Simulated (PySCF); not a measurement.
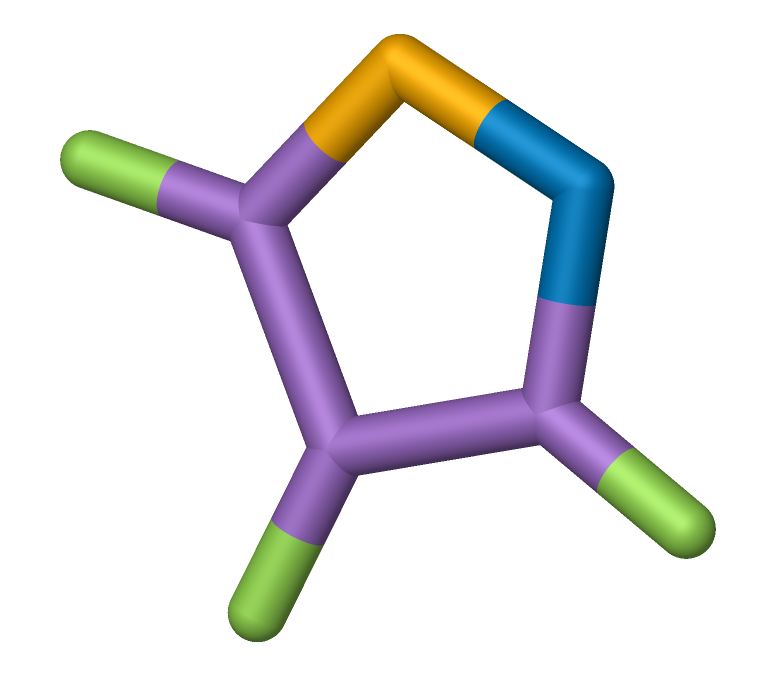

A stick model of a molecule. Every bond is drawn as one stick, whatever its order. Colours: carbon purple, nitrogen orange, oxygen blue, hydrogen green.

The computed structure is the end point of a PBE0-D3(BJ)/def2-SVP optimisation. No frequency run is at hand to confirm it as a minimum.

Which formula does it have?

Answer. C₃H₃NO, 8 atoms: 3 carbon, 3 hydrogen, 1 nitrogen and 1 oxygen.

How many atoms are distinct by symmetry?

Answer. 8: 1 C, 1 C, 1 N, 1 O, 1 C, 1 H, 1 H, 1 H.

Does it have rings?

Answer. Independent rings (smallest set): 1 of 5 members, 1 of them aromatic.

Count the bonded pairs by element.

Answer. 3 C–H, 2 C–C, 1 C–N, 1 N–O, 1 C–O.

The PBE0-D3(BJ)/def2-SVP geometry optimisation behind this (8 atoms in its input) took 17 s on one thread of Arm Neoverse V2, with a peak memory of 0.36 GiB. The host was shared with other jobs, which can slow a run.
